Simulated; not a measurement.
# Where the states of glassy 60P₂O₅-40Li₂O (mol %) lie

Glassy 60P₂O₅-40Li₂O (mol %). The cell has 162 atoms. It was melted and quenched with a classical force field, then relaxed with the functional used here. Calculated with the revPBE functional (a plane-wave cutoff of 420 eV and the Γ point alone). The curves show what each element contributes.

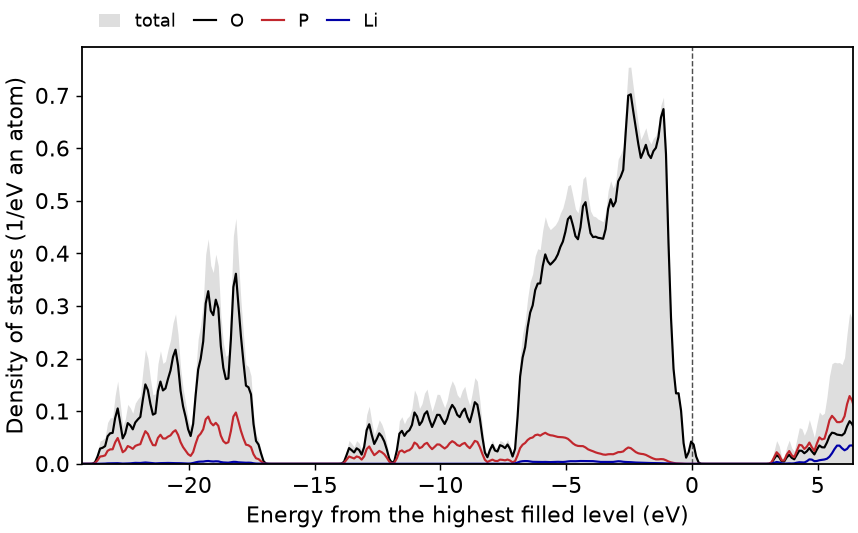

Filled and empty levels are 3.4 eV apart. Only the Γ point was run; other k-points may narrow this a little. The uppermost 1.5 eV of filled states are almost all O p. Above the gap the curves fall short of the total, since atomic orbitals describe the empty states only in part. Gaps from revPBE are as a rule too small. Another cell of the same composition would give somewhat different levels, above all at the edges of the gap, where single levels can stand apart from the rest.

Run time: 43 s on 4 threads of Intel Xeon Platinum 8375C at 2.90GHz (Ice Lake), shared host (SCF and DOS, revPBE, Li4P6O17, 162 atoms, k-mesh 1×1×1, cutoff 420 eV).
